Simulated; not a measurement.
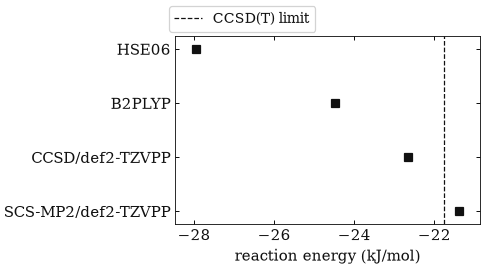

Electronic reaction energy of GeHF₃ ([F][GeH]([F])[F]) + ScHOCl₂ ([OH][Sc]([Cl])[Cl]) → GeH₂OF₂ ([OH][GeH]([F])[F]) + ScCl₂F ([F][Sc]([Cl])[Cl]) (SMILES in brackets) at several levels (functionals in def2-TZVPP unless a basis is named), isolated molecules at PBE0-D4 triple-zeta geometries, minima by their frequencies, no zero-point or thermal terms. The line is frozen-core CCSD(T) at the basis limit (MP2 extrapolated from triple and quadruple zeta, plus CCSD(T) less MP2 in a smaller set). B2PLYP holds a correlation term that converges slowly with the basis, so part of the distance to the limit is basis error. No dispersion term is added to B2PLYP. The distance of CCSD/def2-TZVPP and SCS-MP2/def2-TZVPP to the limit includes basis error.

> Which level comes closest to the line (CCSD(T) limit), and which misses most?

Closest SCS-MP2/def2-TZVPP (−21.4 kJ/mol), against −21.8 kJ/mol; farthest HSE06 (−27.9 kJ/mol).

> What do zero-point energy and temperature add?

Zero-point change 2.0 kJ/mol; at 298.15 K and 1 bar the CCSD(T) limit plus thermal terms gives an enthalpy of reaction of −20.3 and a free energy of −22.5 kJ/mol (harmonic PBE0-D4 modes, ideal gas).

Known limits of this run: no scalar relativity up to krypton; outer-core shells are correlated without core-valence functions, which makes the correlated values less sure.
